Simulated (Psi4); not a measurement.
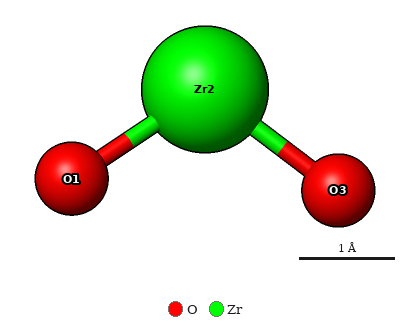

Fig. 1: The structure as given in the input (ball-and-stick view, seen at a tilt; atoms are numbered from 1 in the order of the input). Sticks mark near contacts. Bond lengths as drawn: O–Zr 1.76 Å.

# ZrO$_{2}$: energy and gradient calculation

The run: energy and gradient calculation of ZrO$_{2}$, multiplicity 3, SMILES [O]=[Zr]=[O]. Method and program: HF/3-21G, UHF (Psi4 1.11).

The geometry is that of the parent species in another charge or spin state. The geometry comes from this level: PBE0-D4/def2-TZVP.

## The input (o2zr.json)
```
{
  "schema_name": "qcschema_input",
  "schema_version": 1,
  "molecule": {
    "schema_name": "qcschema_molecule",
    "schema_version": 2,
    "symbols": ["O", "Zr", "O"],
    "geometry": [1.23682575, 2.36688197, 0.73396963, 0.65856955, -0.91028107, 0.66480565, -1.8953953, -1.4566009, -1.3985863],
    "molecular_charge": 0,
    "molecular_multiplicity": 3,
    "fix_symmetry": "c1"
  },
  "driver": "gradient",
  "model": {
    "method": "scf",
    "basis": "3-21G"
  },
  "keywords": {
    "reference": "uhf",
    "puream": true,
    "e_convergence": 1e-09,
    "d_convergence": 1e-08,
    "scf_type": "pk",
    "maxiter": 100
  }
}
```

Machine: 1 thread of Intel Xeon @ 2.50GHz (Skylake/Cascade Lake), 32 GiB of memory available, shared host.

Launch command:
```bash
psi4 --qcschema o2zr.json -n 1 --memory 1600MB
```

## Log
```
Psi4 1.11 release

gradient() will perform analytic gradient computation.

   => Loading Basis Set <=

    Name: 3-21G
    Role: ORBITAL
    Keyword: BASIS

         ---------------------------------------------------------
                                   SCF
                              UHF Reference
                        1 Threads,   1525 MiB Core
         ---------------------------------------------------------

  ==> Geometry <==

    Molecular point group: c1
    Full point group: Cs

    Geometry (in Bohr), charge = 0, multiplicity = 3:

       Center              X                  Y                   Z               Mass
    ------------   -----------------  -----------------  -----------------  -----------------
         O            0.854929277001     2.932491221473     0.000000000000    15.994914619570
         ZR           0.366719005010    -0.360017276623    -0.000000000000    89.904697700000
         O           -2.916194502256    -0.908895272925     0.000000000000    15.994914619570

  Running in c1 symmetry.

  Rotational constants: A =      0.66539  B =      0.25976  C =      0.18683 [cm^-1]
  Rotational constants: A =  19948.01309  B =   7787.53872  C =   5600.96750 [MHz]
  Nuclear repulsion =  204.168218219354600

  Charge       = 0
  Multiplicity = 3
  Electrons    = 56
  Nalpha       = 29
  Nbeta        = 27

  ==> Algorithm <==

  SCF Algorithm Type is PK.
  DIIS enabled.
  MOM disabled.
  Fractional occupation disabled.
  Guess Type is SAD.
  Energy threshold   = 1.00e-09
  Density threshold  = 1.00e-08
  Integral threshold = 1.00e-12

  ==> Primary Basis <==

  Basis Set: 3-21G
    Blend: 3-21G
    Number of shells: 24
    Number of basis functions: 54
    Number of Cartesian functions: 57
    Spherical Harmonics?: true
    Max angular momentum: 2

  ==> Integral Setup <==

  Using in-core PK algorithm.
   Calculation information:
      Number of atoms:                   3
      Number of AO shells:              24
      Number of primitives:             51
      Number of atomic orbitals:        57
      Number of basis functions:        54

      Integral cutoff                 1.00e-12
      Number of threads:                 1

  Performing in-core PK
  Using 2206710 doubles for integral storage.
  We computed 39704 shell quartets total.
  Whereas there are 45150 unique shell quartets.

  ==> DiskJK: Disk-Based J/K Matrices <==

    J tasked:                  Yes
    K tasked:                  Yes
    wK tasked:                  No
    Memory [MiB]:             1144
    Schwarz Cutoff:          1E-12

  Minimum eigenvalue in the overlap matrix is 6.3364059384E-02.
  Reciprocal condition number of the overlap matrix is 2.2561371604E-02.
    Using symmetric orthogonalization.

  ==> Pre-Iterations <==

  SCF Guess: Superposition of Atomic Densities via on-the-fly atomic UHF (no occupation information).

   -------------------------
    Irrep   Nso     Nmo
   -------------------------
     A         54      54
   -------------------------
    Total      54      54
   -------------------------

  ==> Iterations <==

                        Total Energy        Delta E     RMS |[F,P]|

   @UHF iter SAD: -3668.98371023752588   -3.66898e+03   0.00000e+00
   @UHF iter   1: -3670.66983219486337   -1.68612e+00   1.26223e-02 DIIS/ADIIS
   @UHF iter   2: -3670.62669118544272    4.31410e-02   1.58776e-02 DIIS/ADIIS
   @UHF iter   3: -3670.92384871028571   -2.97158e-01   1.26700e-03 DIIS/ADIIS
   @UHF iter   4: -3670.93299573370632   -9.14702e-03   8.65053e-04 DIIS/ADIIS
   @UHF iter   5: -3670.93999475398005   -6.99902e-03   4.79248e-04 DIIS/ADIIS
   @UHF iter   6: -3670.94371071991100   -3.71597e-03   2.95140e-04 DIIS/ADIIS
   @UHF iter   7: -3670.94539417117812   -1.68345e-03   2.05304e-04 DIIS/ADIIS
   @UHF iter   8: -3670.94659327184036   -1.19910e-03   1.08914e-04 DIIS/ADIIS
   @UHF iter   9: -3670.94693440436458   -3.41133e-04   5.08767e-05 DIIS
   @UHF iter  10: -3670.94699784131262   -6.34369e-05   2.46376e-05 DIIS
   @UHF iter  11: -3670.94700317444358   -5.33313e-06   1.67357e-05 DIIS
   @UHF iter  12: -3670.94700603078081   -2.85634e-06   9.51089e-06 DIIS
   @UHF iter  13: -3670.94700789039052   -1.85961e-06   6.35712e-06 DIIS
   @UHF iter  14: -3670.94700890963031   -1.01924e-06   4.28226e-06 DIIS
   @UHF iter  15: -3670.94700959248348   -6.82853e-07   2.52136e-06 DIIS
   @UHF iter  16: -3670.94700985656027   -2.64077e-07   1.32119e-06 DIIS
   @UHF iter  17: -3670.94700992369371   -6.71334e-08   6.17547e-07 DIIS
   @UHF iter  18: -3670.94700993305241   -9.35870e-09   2.40923e-07 DIIS
   @UHF iter  19: -3670.94700993384731   -7.94898e-10   1.03695e-07 DIIS
   @UHF iter  20: -3670.94700993400284   -1.55524e-10   3.16167e-08 DIIS
   @UHF iter  21: -3670.94700993400829   -5.45697e-12   1.36810e-08 DIIS
   @UHF iter  22: -3670.94700993401284   -4.54747e-12   9.05522e-09 DIIS
  Energy and wave function converged.

  ==> Post-Iterations <==

   @Spin Contamination Metric:   2.487488209E-01
   @S^2 Expected:                2.000000000E+00
   @S^2 Observed:                2.248748821E+00
   @S   Expected:                1.000000000E+00
   @S   Observed:                1.000000000E+00

    Orbital Energies [Eh]
    ---------------------

    Alpha Occupied:

       1A   -646.871696     2A    -91.267273     3A    -83.171818
       4A    -83.170146     5A    -83.169524     6A    -20.502867
       7A    -20.502773     8A    -16.212752     9A    -12.979706
      10A    -12.977803    11A    -12.974700    12A     -7.687945
      13A     -7.683885    14A     -7.683786    15A     -7.681892
      16A     -7.679354    17A     -2.469534    18A     -1.595541
      19A     -1.541613    20A     -1.490559    21A     -1.239795
      22A     -1.209832    23A     -0.637065    24A     -0.573129
      25A     -0.552143    26A     -0.547633    27A     -0.531198
      28A     -0.512454    29A     -0.239310

    Alpha Virtual:

      30A      0.019541    31A      0.034576    32A      0.062474
      33A      0.084852    34A      0.096719    35A      0.112143
      36A      0.148285    37A      0.157067    38A      0.187751
      39A      0.224015    40A      0.322934    41A      0.371105
      42A      0.893712    43A      0.926963    44A      0.928065
      45A      0.947972    46A      0.982964    47A      1.759162
      48A      1.847026    49A      1.877729    50A      1.880481
      51A      1.917522    52A      1.932561    53A      3.014960
      54A      3.064461

    Beta Occupied:

       1A   -646.870575     2A    -91.267738     3A    -83.172144
       4A    -83.171091     5A    -83.170533     6A    -20.471659
       7A    -20.471569     8A    -16.211135     9A    -12.980460
      10A    -12.978085    11A    -12.972590    12A     -7.688830
      13A     -7.685758    14A     -7.685364    15A     -7.683190
      16A     -7.682898    17A     -2.475236    18A     -1.591470
      19A     -1.551759    20A     -1.483240    21A     -1.128964
      22A     -1.098836    23A     -0.513105    24A     -0.499561
      25A     -0.480684    26A     -0.465021    27A     -0.378934

    Beta Virtual:

      28A      0.004915    29A      0.043803    30A      0.052457
      31A      0.068608    32A      0.073124    33A      0.107594
      34A      0.110256    35A      0.130579    36A      0.156544
      37A      0.183657    38A      0.220604    39A      0.318377
      40A      0.329471    41A      0.390630    42A      0.916746
      43A      0.934272    44A      0.944564    45A      0.957484
      46A      0.977366    47A      1.877125    48A      1.903214
      49A      1.907788    50A      1.912716    51A      1.965072
      52A      2.048808    53A      3.061388    54A      3.109501

    Final Occupation by Irrep:
              A
    DOCC [    27 ]
    SOCC [     2 ]
    NA   [    29 ]
    NB   [    27 ]

  @UHF Final Energy: -3670.94700993401284

   => Energetics <=

    Nuclear Repulsion Energy =            204.1682182193545998
    One-Electron Energy =               -5481.0422941690858352
    Two-Electron Energy =                1605.9270660157185375
    Total Energy =                      -3670.9470099340128399

  UHF NO Occupations:
  HONO-2 :   27  A 1.8740480
  HONO-1 :   28  A 1.0000000
  HONO-0 :   29  A 1.0000000
  LUNO+0 :   30  A 0.1259520
  LUNO+1 :   31  A 0.0018916
  LUNO+2 :   32  A 0.0016824
  LUNO+3 :   33  A 0.0011972

Computation Completed

Properties will be evaluated at   0.000000,   0.000000,   0.000000 [a0]

Properties computed using the SCF density matrix

 Multipole Moments:

 ------------------------------------------------------------------------------------
     Multipole            Electronic (a.u.)      Nuclear  (a.u.)        Total (a.u.)
 ------------------------------------------------------------------------------------

 L = 1.  Multiply by 2.5417464519 to convert [e a0] to [Debye]
 Dipole X            :          2.6742187           -1.8213616            0.8528571
 Dipole Y            :         -2.6252799            1.7880765           -0.8372034
 Dipole Z            :         -0.0000000            0.0000000           -0.0000000
 Magnitude           :                                                    1.1951044

 ------------------------------------------------------------------------------------

	total time  =          2 seconds =       0.03 minutes

         ------------------------------------------------------------
                                   SCF GRAD
         ------------------------------------------------------------

  ==> Geometry <==

    Molecular point group: c1
    Full point group: Cs

    Geometry (in Bohr), charge = 0, multiplicity = 3:

       Center              X                  Y                   Z               Mass
    ------------   -----------------  -----------------  -----------------  -----------------
         O            0.854929277001     2.932491221473     0.000000000000    15.994914619570
         ZR           0.366719005010    -0.360017276623    -0.000000000000    89.904697700000
         O           -2.916194502256    -0.908895272925     0.000000000000    15.994914619570

  Nuclear repulsion =  204.168218219354600

  ==> Basis Set <==

  Basis Set: 3-21G
    Blend: 3-21G
    Number of shells: 24
    Number of basis functions: 54
    Number of Cartesian functions: 57
    Spherical Harmonics?: true
    Max angular momentum: 2

  ==> DirectJKGrad: Integral-Direct SCF Gradients <==

    Gradient:                    1
    J tasked:                  Yes
    K tasked:                  Yes
    wK tasked:                  No
    Integrals threads:           1
    Schwarz Cutoff:          1E-12

  -Total Gradient:
     Atom            X                  Y                   Z
    ------   -----------------  -----------------  -----------------
       1       -0.008492775856    -0.077084869460    -0.000000000068
       2       -0.068413058685     0.067172644262     0.000000000128
       3        0.076905834482     0.009912225256    -0.000000000059

	total time  =          1 seconds =       0.02 minutes

    Psi4 run time: 0:00:03.43
```

## File result.json
```
{
 "driver": "gradient",
 "model": {
  "method": "scf",
  "basis": "3-21G"
 },
 "success": true,
 "return_result": [-0.008492775856374701, -0.07708486945990978, -6.844979427190129e-11, -0.06841305868467068, 0.06717264426191591, 1.2766012636923826e-10, 0.07690583448184662, 0.009912225255675054, -5.921033209731982e-11],
 "properties": {
  "calcinfo_nbasis": 54,
  "calcinfo_nmo": 54,
  "calcinfo_nalpha": 29,
  "calcinfo_nbeta": 27,
  "calcinfo_natom": 3,
  "nuclear_repulsion_energy": 204.1682182193546,
  "return_energy": -3670.947009934013,
  "return_gradient": [-0.008492775856374701, -0.07708486945990978, -6.844979427190129e-11, -0.06841305868467068, 0.06717264426191591, 1.2766012636923826e-10, 0.07690583448184662, 0.009912225255675054, -5.921033209731982e-11],
  "scf_one_electron_energy": -5481.042294169086,
  "scf_two_electron_energy": 1605.9270660157185,
  "scf_dipole_moment": [0.8528570620190283, -0.8372033581131526, -4.10694432990101e-09],
  "scf_total_energy": -3670.947009934013,
  "scf_total_gradient": [-0.008492775856374701, -0.07708486945990978, -6.844979427190129e-11, -0.06841305868467068, 0.06717264426191591, 1.2766012636923826e-10, 0.07690583448184662, 0.009912225255675054, -5.921033209731982e-11],
  "scf_iterations": 22
 }
}
```

## Summary

```json
{"quantity": "outcome", "value": "converged"}
{"quantity": "total energy", "value": "−3670.947010 hartree"}
{"quantity": "basis functions", "value": "54"}
{"quantity": "largest force", "value": "4.930 eV/Å"}
{"quantity": "⟨S²⟩", "value": "2.249"}
{"quantity": "dipole moment", "value": "3.04 D"}
{"quantity": "wall time", "value": "6.3 s"}
{"quantity": "peak memory", "value": "0.2 GiB"}
```

The record of the run, not the program, notes: spin contaminated. ⟨S²⟩ is 2.25 against 2.00 for a pure state: the solution is spin-contaminated.
